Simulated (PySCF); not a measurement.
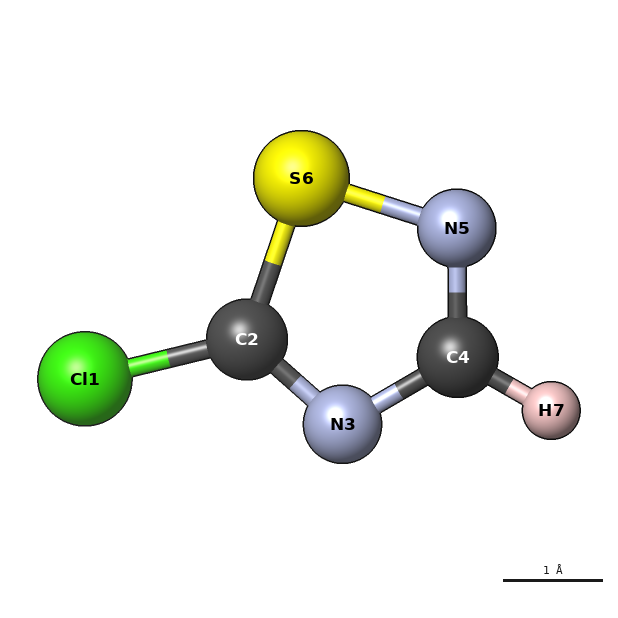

The geometry was computed by an optimisation with PBE0-D3(BJ)/def2-SVP. No frequency run is at hand to confirm it as a minimum.

Give these bond angles: Cl1–C2–N3, Cl1–C2–S6, N3–C2–S6, C2–N3–C4, N3–C4–N5, N3–C4–H7, N5–C4–H7, C4–N5–S6, C2–S6–N5.

| angle | degrees |
| --- | --- |
| Cl1–C2–N3 | 124.7 |
| Cl1–C2–S6 | 122.7 |
| N3–C2–S6 | 112.6 |
| C2–N3–C4 | 108.2 |
| N3–C4–N5 | 120.1 |
| N3–C4–H7 | 120.1 |
| N5–C4–H7 | 119.8 |
| C4–N5–S6 | 107.8 |
| C2–S6–N5 | 91.3 |

Time and hardware: the PBE0-D3(BJ)/def2-SVP geometry optimisation behind this (7 atoms in its input) took 13 s (wall time) on one thread (processor not recorded).
